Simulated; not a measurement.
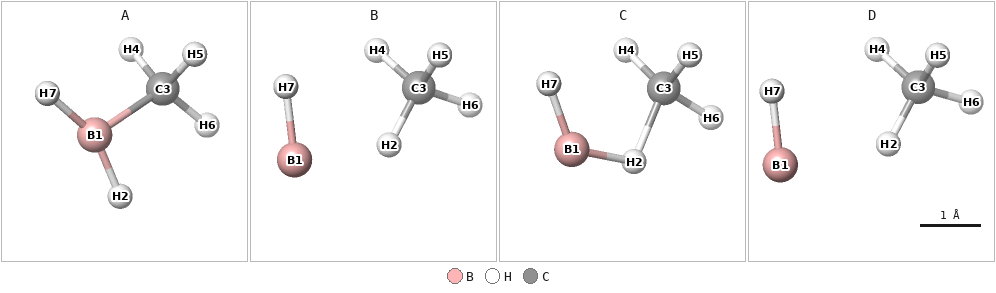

4 geometries from a converged minimum-energy path of CH5B, shuffled. A ball-and-stick model, seen from a free direction.

Method: RKS B3LYP-D4/def2-SVP. Set-up: 7 movable images; climbing image; force threshold 0.05 eV/Å; iteration limit 60; starting path through a guess of the saddle point.

Which frame is the top of the path?

C. In order along the path, whose images run from 0 to 8: A (image 3, +22.8 kcal/mol), C (image 5, +96.9 kcal/mol), B (image 7, +88.6 kcal/mol), D (image 8, +88.1 kcal/mol). Breaking: B1–C3 (1.56 → 2.12 at the top → 3.10 Å), B1–H2 (1.21 → 1.30 at the top → 2.28 Å). Forming: H2–C3 (2.41 → 1.35 at the top → 1.11 Å).

Cost: 100 s on 1 thread of Arm Neoverse V2 (shared host), peak memory 0.097 GiB.
